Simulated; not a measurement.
# SiH3Cl: molecular dynamics (part 1 of 5)

The run: molecular dynamics of SiH3Cl. Method and program: RKS B3LYP/def2-SVP.

It belongs to a series of runs on one base structure; here: dynamics from the highest image of the converged band.

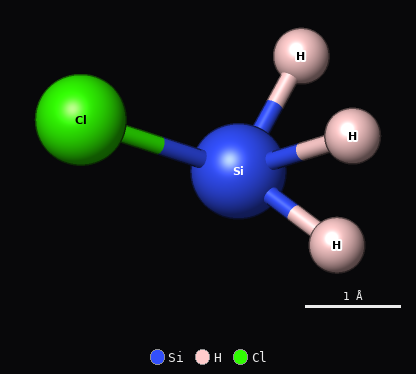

Fig. 1: The starting structure (ball-and-stick view, seen at a tilt).

Input
```yaml
crystal:
  periodic: [false, false, false]
  atoms:
    - { symbol: Si, position_ang: [0.26432, 0.006682, -0.477996] }
    - { symbol: H, position_ang: [0.570854, 0.108431, 1.177573] }
    - { symbol: H, position_ang: [1.489495, -0.084476, 0.419923] }
    - { symbol: H, position_ang: [-0.554766, 1.169763, -0.030243] }
    - { symbol: Cl, position_ang: [-0.878704, -1.747099, -0.458456] }
basis:
  gaussian: { orbitals: def2-SVP }
hamiltonian:
  xc: b3lyp
md:
  timestep: 0.5
  n_steps: 200
  ensemble: nve
  temperature: 100.0
  initial_velocities: maxwell_boltzmann
  seed: 11346
```

Hardware: 1 thread of Intel Xeon (Sapphire Rapids), 192 GiB of memory available, shared host.

Launched with:
```bash
dft run input.yaml --threads 1 --pin off --max-ram 2048MiB --backend cpu --events-out ev --progress --plain --runs-dir out
```

Log
```
Engine: dft, x86_64-unknown-linux-gnu
Functional definition: B3LYP
  parameter a0 = 0.2
  parameter ax = 0.72
  parameter ac = 0.81
  exchange = (1 - a0 - ax)*slater_x + ax*b88_x + a0*exact_x
  correlation = (1 - ac)*vwn_rpa_c + ac*lyp_c
513 factors; integrals over basis functions are off by at most 3.4e-4 eV
mean field evaluation 1: about -20441.5123 eV, gradient 1.1e1 eV
mean field evaluation 2: about -20441.5400 eV, gradient 9.8e0 eV
mean field evaluation 4: about -20441.9178 eV, gradient 4.0e-1 eV
mean field evaluation 8: about -20441.9187 eV, gradient 3.0e-2 eV
mean field -20441.91868650 eV, -751.2266556986 hartree, gradient 2.7e-5 eV, S^2 0.000000; 0 other end points of the search recorded, 0 dependent functions left out
the calculation of the forces begins
reference -20441.91888613 eV, -751.2266630350 hartree; 17, 17 occupied and 34, 34 virtual orbitals, 513 factors
md step     0: t =     0.00 fs  T =   100.0 K  F+E_penalty+E_count = -20441.91868650 eV  E_kin = 0.038778 eV  conserved = -20441.87990850 eV  (23 SCF iters)
these checks for a lower state are left out or cut short: starts, cluster_reference, orbital_swaps, neighbouring_geometries, increment
513 factors; integrals over basis functions are off by at most 3.4e-4 eV
mean field evaluation 16: about -20441.9181 eV, gradient 3.5e-1 eV
mean field -20441.91859738 eV, -751.2266524236 hartree, gradient 1.9e-5 eV, S^2 0.000000; 0 other end points of the search recorded, 0 dependent functions left out
the calculation of the forces begins
reference -20441.91879707 eV, -751.2266597622 hartree; 17, 17 occupied and 34, 34 virtual orbitals, 513 factors
md step     1: t =     0.50 fs  T =    99.8 K  F+E_penalty+E_count = -20441.91859738 eV  E_kin = 0.038695 eV  conserved = -20441.87990281 eV  (22 SCF iters)
[... from here on the SCF iterations and repeated set-up lines of each step are left out, up to the last step ...]
md step     2: t =     1.00 fs  T =    98.1 K  F+E_penalty+E_count = -20441.91794531 eV  E_kin = 0.038055 eV  conserved = -20441.87989050 eV  (22 SCF iters)
md step     3: t =     1.50 fs  T =    95.5 K  F+E_penalty+E_count = -20441.91692131 eV  E_kin = 0.037048 eV  conserved = -20441.87987321 eV  (21 SCF iters)
md step     4: t =     2.00 fs  T =    92.7 K  F+E_penalty+E_count = -20441.91579471 eV  E_kin = 0.035941 eV  conserved = -20441.87985341 eV  (22 SCF iters)
md step     5: t =     2.50 fs  T =    90.4 K  F+E_penalty+E_count = -20441.91487873 eV  E_kin = 0.035046 eV  conserved = -20441.87983304 eV  (22 SCF iters)
md step     6: t =     3.00 fs  T =    89.4 K  F+E_penalty+E_count = -20441.91449784 eV  E_kin = 0.034684 eV  conserved = -20441.87981392 eV  (22 SCF iters)
md step     7: t =     3.50 fs  T =    90.7 K  F+E_penalty+E_count = -20441.91495840 eV  E_kin = 0.035161 eV  conserved = -20441.87979755 eV  (21 SCF iters)
md step     8: t =     4.00 fs  T =    94.7 K  F+E_penalty+E_count = -20441.91652606 eV  E_kin = 0.036741 eV  conserved = -20441.87978467 eV  (22 SCF iters)
md step     9: t =     4.50 fs  T =   102.2 K  F+E_penalty+E_count = -20441.91941256 eV  E_kin = 0.039637 eV  conserved = -20441.87977571 eV  (22 SCF iters)
md step    10: t =     5.00 fs  T =   113.5 K  F+E_penalty+E_count = -20441.92377120 eV  E_kin = 0.044001 eV  conserved = -20441.87977050 eV  (21 SCF iters)
md step    11: t =     5.50 fs  T =   128.8 K  F+E_penalty+E_count = -20441.92970145 eV  E_kin = 0.049933 eV  conserved = -20441.87976849 eV  (22 SCF iters)
md step    12: t =     6.00 fs  T =   148.3 K  F+E_penalty+E_count = -20441.93726075 eV  E_kin = 0.057492 eV  conserved = -20441.87976896 eV  (22 SCF iters)
md step    13: t =     6.50 fs  T =   172.0 K  F+E_penalty+E_count = -20441.94647990 eV  E_kin = 0.066709 eV  conserved = -20441.87977137 eV  (22 SCF iters)
md step    14: t =     7.00 fs  T =   200.1 K  F+E_penalty+E_count = -20441.95737724 eV  E_kin = 0.077601 eV  conserved = -20441.87977578 eV  (22 SCF iters)
md step    15: t =     7.50 fs  T =   232.6 K  F+E_penalty+E_count = -20441.96996487 eV  E_kin = 0.090182 eV  conserved = -20441.87978328 eV  (22 SCF iters)
md step    16: t =     8.00 fs  T =   269.3 K  F+E_penalty+E_count = -20441.98424041 eV  E_kin = 0.104444 eV  conserved = -20441.87979591 eV  (22 SCF iters)
md step    17: t =     8.50 fs  T =   310.3 K  F+E_penalty+E_count = -20442.00016331 eV  E_kin = 0.120346 eV  conserved = -20441.87981739 eV  (22 SCF iters)
md step    18: t =     9.00 fs  T =   355.3 K  F+E_penalty+E_count = -20442.01761808 eV  E_kin = 0.137769 eV  conserved = -20441.87984958 eV  (21 SCF iters)
md step    19: t =     9.50 fs  T =   403.6 K  F+E_penalty+E_count = -20442.03639396 eV  E_kin = 0.156503 eV  conserved = -20441.87989099 eV  (21 SCF iters)
md step    20: t =    10.00 fs  T =   454.6 K  F+E_penalty+E_count = -20442.05621735 eV  E_kin = 0.176285 eV  conserved = -20441.87993253 eV  (22 SCF iters)
md step    21: t =    10.50 fs  T =   507.8 K  F+E_penalty+E_count = -20442.07688887 eV  E_kin = 0.196933 eV  conserved = -20441.87995580 eV  (23 SCF iters)
md step    22: t =    11.00 fs  T =   563.7 K  F+E_penalty+E_count = -20442.09853795 eV  E_kin = 0.218599 eV  conserved = -20441.87993877 eV  (22 SCF iters)
md step    23: t =    11.50 fs  T =   624.1 K  F+E_penalty+E_count = -20442.12189940 eV  E_kin = 0.242026 eV  conserved = -20441.87987295 eV  (22 SCF iters)
md step    24: t =    12.00 fs  T =   692.6 K  F+E_penalty+E_count = -20442.14836302 eV  E_kin = 0.268580 eV  conserved = -20441.87978318 eV  (22 SCF iters)
md step    25: t =    12.50 fs  T =   773.1 K  F+E_penalty+E_count = -20442.17951556 eV  E_kin = 0.299782 eV  conserved = -20441.87973324 eV  (22 SCF iters)
md step    26: t =    13.00 fs  T =   867.4 K  F+E_penalty+E_count = -20442.21616076 eV  E_kin = 0.336370 eV  conserved = -20441.87979069 eV  (22 SCF iters)
md step    27: t =    13.50 fs  T =   973.2 K  F+E_penalty+E_count = -20442.25734599 eV  E_kin = 0.377376 eV  conserved = -20441.87997025 eV  (22 SCF iters)
md step    28: t =    14.00 fs  T =  1083.1 K  F+E_penalty+E_count = -20442.30019534 eV  E_kin = 0.419985 eV  conserved = -20441.88020993 eV  (22 SCF iters)
md step    29: t =    14.50 fs  T =  1187.4 K  F+E_penalty+E_count = -20442.34087544 eV  E_kin = 0.460467 eV  conserved = -20441.88040819 eV  (22 SCF iters)
md step    30: t =    15.00 fs  T =  1278.2 K  F+E_penalty+E_count = -20442.37614912 eV  E_kin = 0.495661 eV  conserved = -20441.88048841 eV  (22 SCF iters)
md step    31: t =    15.50 fs  T =  1351.6 K  F+E_penalty+E_count = -20442.40457366 eV  E_kin = 0.524138 eV  conserved = -20441.88043526 eV  (23 SCF iters)
md step    32: t =    16.00 fs  T =  1409.3 K  F+E_penalty+E_count = -20442.42678480 eV  E_kin = 0.546498 eV  conserved = -20441.88028650 eV  (22 SCF iters)
md step    33: t =    16.50 fs  T =  1456.6 K  F+E_penalty+E_count = -20442.44494327 eV  E_kin = 0.564837 eV  conserved = -20441.88010649 eV  (22 SCF iters)
md step    34: t =    17.00 fs  T =  1500.3 K  F+E_penalty+E_count = -20442.46174355 eV  E_kin = 0.581782 eV  conserved = -20441.87996121 eV  (22 SCF iters)
md step    35: t =    17.50 fs  T =  1545.9 K  F+E_penalty+E_count = -20442.47936836 eV  E_kin = 0.599463 eV  conserved = -20441.87990502 eV  (22 SCF iters)
md step    36: t =    18.00 fs  T =  1595.4 K  F+E_penalty+E_count = -20442.49862724 eV  E_kin = 0.618656 eV  conserved = -20441.87997099 eV  (21 SCF iters)
md step    37: t =    18.50 fs  T =  1646.0 K  F+E_penalty+E_count = -20442.51845767 eV  E_kin = 0.638301 eV  conserved = -20441.88015668 eV  (22 SCF iters)
md step    38: t =    19.00 fs  T =  1690.7 K  F+E_penalty+E_count = -20442.53602147 eV  E_kin = 0.655618 eV  conserved = -20441.88040343 eV  (22 SCF iters)
md step    39: t =    19.50 fs  T =  1720.3 K  F+E_penalty+E_count = -20442.54768620 eV  E_kin = 0.667099 eV  conserved = -20441.88058679 eV  (22 SCF iters)
md step    40: t =    20.00 fs  T =  1728.8 K  F+E_penalty+E_count = -20442.55096490 eV  E_kin = 0.670409 eV  conserved = -20441.88055555 eV  (22 SCF iters)
md step    41: t =    20.50 fs  T =  1718.7 K  F+E_penalty+E_count = -20442.54671452 eV  E_kin = 0.666465 eV  conserved = -20441.88024987 eV  (22 SCF iters)
md step    42: t =    21.00 fs  T =  1701.9 K  F+E_penalty+E_count = -20442.53981152 eV  E_kin = 0.659981 eV  conserved = -20441.87983012 eV  (23 SCF iters)
md step    43: t =    21.50 fs  T =  1694.2 K  F+E_penalty+E_count = -20442.53659991 eV  E_kin = 0.656981 eV  conserved = -20441.87961920 eV  (22 SCF iters)
md step    44: t =    22.00 fs  T =  1702.9 K  F+E_penalty+E_count = -20442.54015792 eV  E_kin = 0.660353 eV  conserved = -20441.87980505 eV  (22 SCF iters)
md step    45: t =    22.50 fs  T =  1721.1 K  F+E_penalty+E_count = -20442.54764402 eV  E_kin = 0.667417 eV  conserved = -20441.88022704 eV  (22 SCF iters)
md step    46: t =    23.00 fs  T =  1733.2 K  F+E_penalty+E_count = -20442.55264170 eV  E_kin = 0.672096 eV  conserved = -20441.88054600 eV  (22 SCF iters)
md step    47: t =    23.50 fs  T =  1726.7 K  F+E_penalty+E_count = -20442.55015312 eV  E_kin = 0.669591 eV  conserved = -20441.88056177 eV  (22 SCF iters)
md step    48: t =    24.00 fs  T =  1700.4 K  F+E_penalty+E_count = -20442.53971418 eV  E_kin = 0.659399 eV  conserved = -20441.88031473 eV  (22 SCF iters)
md step    49: t =    24.50 fs  T =  1663.3 K  F+E_penalty+E_count = -20442.52496700 eV  E_kin = 0.644994 eV  conserved = -20441.87997252 eV  (22 SCF iters)
md step    50: t =    25.00 fs  T =  1628.4 K  F+E_penalty+E_count = -20442.51116049 eV  E_kin = 0.631460 eV  conserved = -20441.87970009 eV  (22 SCF iters)
md step    51: t =    25.50 fs  T =  1606.4 K  F+E_penalty+E_count = -20442.50253877 eV  E_kin = 0.622937 eV  conserved = -20441.87960179 eV  (22 SCF iters)
md step    52: t =    26.00 fs  T =  1601.2 K  F+E_penalty+E_count = -20442.50062235 eV  E_kin = 0.620909 eV  conserved = -20441.87971330 eV  (21 SCF iters)
md step    53: t =    26.50 fs  T =  1608.2 K  F+E_penalty+E_count = -20442.50362538 eV  E_kin = 0.623627 eV  conserved = -20441.87999810 eV  (23 SCF iters)
md step    54: t =    27.00 fs  T =  1616.3 K  F+E_penalty+E_count = -20442.50709290 eV  E_kin = 0.626757 eV  conserved = -20441.88033542 eV  (22 SCF iters)
md step    55: t =    27.50 fs  T =  1612.6 K  F+E_penalty+E_count = -20442.50587622 eV  E_kin = 0.625345 eV  conserved = -20441.88053079 eV  (22 SCF iters)
md step    56: t =    28.00 fs  T =  1590.5 K  F+E_penalty+E_count = -20442.49716432 eV  E_kin = 0.616763 eV  conserved = -20441.88040161 eV  (22 SCF iters)
md step    57: t =    28.50 fs  T =  1555.4 K  F+E_penalty+E_count = -20442.48312192 eV  E_kin = 0.603165 eV  conserved = -20441.87995691 eV  (22 SCF iters)
md step    58: t =    29.00 fs  T =  1524.1 K  F+E_penalty+E_count = -20442.47051674 eV  E_kin = 0.591012 eV  conserved = -20441.87950493 eV  (22 SCF iters)
md step    59: t =    29.50 fs  T =  1512.7 K  F+E_penalty+E_count = -20442.46604726 eV  E_kin = 0.586608 eV  conserved = -20441.87943938 eV  (22 SCF iters)
md step    60: t =    30.00 fs  T =  1523.7 K  F+E_penalty+E_count = -20442.47067062 eV  E_kin = 0.590849 eV  conserved = -20441.87982135 eV  (22 SCF iters)
md step    61: t =    30.50 fs  T =  1543.2 K  F+E_penalty+E_count = -20442.47874692 eV  E_kin = 0.598441 eV  conserved = -20441.88030613 eV  (22 SCF iters)
md step    62: t =    31.00 fs  T =  1553.6 K  F+E_penalty+E_count = -20442.48298895 eV  E_kin = 0.602465 eV  conserved = -20441.88052399 eV  (22 SCF iters)
md step    63: t =    31.50 fs  T =  1546.2 K  F+E_penalty+E_count = -20442.47997218 eV  E_kin = 0.599586 eV  conserved = -20441.88038592 eV  (22 SCF iters)
md step    64: t =    32.00 fs  T =  1525.7 K  F+E_penalty+E_count = -20442.47167736 eV  E_kin = 0.591632 eV  conserved = -20441.88004541 eV  (22 SCF iters)
md step    65: t =    32.50 fs  T =  1505.0 K  F+E_penalty+E_count = -20442.46332790 eV  E_kin = 0.583615 eV  conserved = -20441.87971271 eV  (24 SCF iters)
md step    66: t =    33.00 fs  T =  1497.2 K  F+E_penalty+E_count = -20442.46014280 eV  E_kin = 0.580603 eV  conserved = -20441.87953977 eV  (22 SCF iters)
md step    67: t =    33.50 fs  T =  1509.3 K  F+E_penalty+E_count = -20442.46486593 eV  E_kin = 0.585272 eV  conserved = -20441.87959347 eV  (22 SCF iters)
md step    68: t =    34.00 fs  T =  1539.0 K  F+E_penalty+E_count = -20442.47664633 eV  E_kin = 0.596788 eV  conserved = -20441.87985785 eV  (22 SCF iters)
md step    69: t =    34.50 fs  T =  1575.8 K  F+E_penalty+E_count = -20442.49130744 eV  E_kin = 0.611076 eV  conserved = -20441.88023187 eV  (22 SCF iters)
md step    70: t =    35.00 fs  T =  1605.3 K  F+E_penalty+E_count = -20442.50302774 eV  E_kin = 0.622498 eV  conserved = -20441.88052982 eV  (22 SCF iters)
md step    71: t =    35.50 fs  T =  1616.3 K  F+E_penalty+E_count = -20442.50729938 eV  E_kin = 0.626760 eV  conserved = -20441.88053891 eV  (23 SCF iters)
md step    72: t =    36.00 fs  T =  1609.0 K  F+E_penalty+E_count = -20442.50411505 eV  E_kin = 0.623934 eV  conserved = -20441.88018135 eV  (22 SCF iters)
md step    73: t =    36.50 fs  T =  1596.9 K  F+E_penalty+E_count = -20442.49892471 eV  E_kin = 0.619245 eV  conserved = -20441.87968017 eV  (22 SCF iters)
md step    74: t =    37.00 fs  T =  1598.0 K  F+E_penalty+E_count = -20442.49914787 eV  E_kin = 0.619686 eV  conserved = -20441.87946218 eV  (22 SCF iters)
md step    75: t =    37.50 fs  T =  1620.1 K  F+E_penalty+E_count = -20442.50796917 eV  E_kin = 0.628233 eV  conserved = -20441.87973628 eV  (22 SCF iters)
md step    76: t =    38.00 fs  T =  1653.3 K  F+E_penalty+E_count = -20442.52137148 eV  E_kin = 0.641120 eV  conserved = -20441.88025107 eV  (22 SCF iters)
md step    77: t =    38.50 fs  T =  1679.1 K  F+E_penalty+E_count = -20442.53171418 eV  E_kin = 0.651129 eV  conserved = -20441.88058475 eV  (22 SCF iters)
md step    78: t =    39.00 fs  T =  1684.9 K  F+E_penalty+E_count = -20442.53390184 eV  E_kin = 0.653355 eV  conserved = -20441.88054710 eV  (22 SCF iters)
md step    79: t =    39.50 fs  T =  1671.5 K  F+E_penalty+E_count = -20442.52839909 eV  E_kin = 0.648160 eV  conserved = -20441.88023886 eV  (22 SCF iters)
md step    80: t =    40.00 fs  T =  1650.5 K  F+E_penalty+E_count = -20442.51990420 eV  E_kin = 0.640028 eV  conserved = -20441.87987647 eV  (22 SCF iters)
md step    81: t =    40.50 fs  T =  1636.1 K  F+E_penalty+E_count = -20442.51408098 eV  E_kin = 0.634442 eV  conserved = -20441.87963906 eV  (22 SCF iters)
md step    82: t =    41.00 fs  T =  1637.7 K  F+E_penalty+E_count = -20442.51468889 eV  E_kin = 0.635069 eV  conserved = -20441.87961960 eV  (22 SCF iters)
md step    83: t =    41.50 fs  T =  1656.1 K  F+E_penalty+E_count = -20442.52203187 eV  E_kin = 0.642206 eV  conserved = -20441.87982571 eV  (23 SCF iters)
md step    84: t =    42.00 fs  T =  1683.0 K  F+E_penalty+E_count = -20442.53282986 eV  E_kin = 0.652650 eV  conserved = -20441.88018031 eV  (22 SCF iters)
md step    85: t =    42.50 fs  T =  1704.6 K  F+E_penalty+E_count = -20442.54151242 eV  E_kin = 0.660995 eV  conserved = -20441.88051773 eV  (22 SCF iters)
md step    86: t =    43.00 fs  T =  1707.9 K  F+E_penalty+E_count = -20442.54289519 eV  E_kin = 0.662276 eV  conserved = -20441.88061876 eV  (22 SCF iters)
md step    87: t =    43.50 fs  T =  1689.6 K  F+E_penalty+E_count = -20442.53552904 eV  E_kin = 0.655183 eV  conserved = -20441.88034622 eV  (22 SCF iters)
md step    88: t =    44.00 fs  T =  1660.1 K  F+E_penalty+E_count = -20442.52359944 eV  E_kin = 0.643766 eV  conserved = -20441.87983322 eV  (22 SCF iters)
md step    89: t =    44.50 fs  T =  1638.2 K  F+E_penalty+E_count = -20442.51473253 eV  E_kin = 0.635247 eV  conserved = -20441.87948589 eV  (22 SCF iters)
md step    90: t =    45.00 fs  T =  1636.0 K  F+E_penalty+E_count = -20442.51401148 eV  E_kin = 0.634391 eV  conserved = -20441.87962076 eV  (22 SCF iters)
md step    91: t =    45.50 fs  T =  1648.8 K  F+E_penalty+E_count = -20442.51946331 eV  E_kin = 0.639358 eV  conserved = -20441.88010554 eV  (28 SCF iters)
md step    92: t =    46.00 fs  T =  1659.2 K  F+E_penalty+E_count = -20442.52393619 eV  E_kin = 0.643422 eV  conserved = -20441.88051469 eV  (28 SCF iters)
md step    93: t =    46.50 fs  T =  1652.2 K  F+E_penalty+E_count = -20442.52125302 eV  E_kin = 0.640684 eV  conserved = -20441.88056887 eV  (28 SCF iters)
md step    94: t =    47.00 fs  T =  1625.1 K  F+E_penalty+E_count = -20442.51048039 eV  E_kin = 0.630177 eV  conserved = -20441.88030319 eV  (27 SCF iters)
md step    95: t =    47.50 fs  T =  1587.8 K  F+E_penalty+E_count = -20442.49562813 eV  E_kin = 0.615705 eV  conserved = -20441.87992345 eV  (28 SCF iters)
md step    96: t =    48.00 fs  T =  1554.9 K  F+E_penalty+E_count = -20442.48260313 eV  E_kin = 0.602974 eV  conserved = -20441.87962924 eV  (22 SCF iters)
md step    97: t =    48.50 fs  T =  1538.3 K  F+E_penalty+E_count = -20442.47605504 eV  E_kin = 0.596516 eV  conserved = -20441.87953892 eV  (22 SCF iters)
md step    98: t =    49.00 fs  T =  1541.4 K  F+E_penalty+E_count = -20442.47741986 eV  E_kin = 0.597737 eV  conserved = -20441.87968307 eV  (22 SCF iters)
md step    99: t =    49.50 fs  T =  1558.6 K  F+E_penalty+E_count = -20442.48440354 eV  E_kin = 0.604396 eV  conserved = -20441.88000760 eV  (22 SCF iters)
md step   100: t =    50.00 fs  T =  1577.0 K  F+E_penalty+E_count = -20442.49189584 eV  E_kin = 0.611527 eV  conserved = -20441.88036870 eV  (22 SCF iters)
md step   101: t =    50.50 fs  T =  1582.8 K  F+E_penalty+E_count = -20442.49432129 eV  E_kin = 0.613769 eV  conserved = -20441.88055199 eV  (28 SCF iters)
md step   102: t =    51.00 fs  T =  1569.4 K  F+E_penalty+E_count = -20442.48897351 eV  E_kin = 0.608595 eV  conserved = -20441.88037815 eV  (28 SCF iters)
md step   103: t =    51.50 fs  T =  1543.9 K  F+E_penalty+E_count = -20442.47859196 eV  E_kin = 0.598696 eV  conserved = -20441.87989603 eV  (23 SCF iters)
md step   104: t =    52.00 fs  T =  1523.9 K  F+E_penalty+E_count = -20442.47040001 eV  E_kin = 0.590936 eV  conserved = -20441.87946448 eV  (22 SCF iters)
md step   105: t =    52.50 fs  T =  1524.8 K  F+E_penalty+E_count = -20442.47074137 eV  E_kin = 0.591269 eV  conserved = -20441.87947238 eV  (22 SCF iters)
md step   106: t =    53.00 fs  T =  1546.2 K  F+E_penalty+E_count = -20442.47950149 eV  E_kin = 0.599589 eV  conserved = -20441.87991294 eV  (21 SCF iters)
md step   107: t =    53.50 fs  T =  1572.6 K  F+E_penalty+E_count = -20442.49020309 eV  E_kin = 0.609812 eV  conserved = -20441.88039144 eV  (22 SCF iters)
md step   108: t =    54.00 fs  T =  1586.2 K  F+E_penalty+E_count = -20442.49567019 eV  E_kin = 0.615114 eV  conserved = -20441.88055582 eV  (28 SCF iters)
md step   109: t =    54.50 fs  T =  1580.6 K  F+E_penalty+E_count = -20442.49330542 eV  E_kin = 0.612940 eV  conserved = -20441.88036535 eV  (28 SCF iters)
md step   110: t =    55.00 fs  T =  1562.6 K  F+E_penalty+E_count = -20442.48592959 eV  E_kin = 0.605927 eV  conserved = -20441.88000257 eV  (22 SCF iters)
md step   111: t =    55.50 fs  T =  1545.9 K  F+E_penalty+E_count = -20442.47914888 eV  E_kin = 0.599468 eV  conserved = -20441.87968113 eV  (22 SCF iters)
md step   112: t =    56.00 fs  T =  1543.4 K  F+E_penalty+E_count = -20442.47802760 eV  E_kin = 0.598485 eV  conserved = -20441.87954275 eV  (22 SCF iters)
md step   113: t =    56.50 fs  T =  1560.5 K  F+E_penalty+E_count = -20442.48476767 eV  E_kin = 0.605128 eV  conserved = -20441.87963978 eV  (22 SCF iters)
md step   114: t =    57.00 fs  T =  1593.4 K  F+E_penalty+E_count = -20442.49782664 eV  E_kin = 0.617887 eV  conserved = -20441.87993944 eV  (22 SCF iters)
```

The B3LYP/def2-SVP dynamics run behind this (5 atoms in its input) took 2.5 min of wall time on one thread of Intel Xeon Platinum 8488C (Sapphire Rapids). The machine was shared with other jobs. The program was a development build.
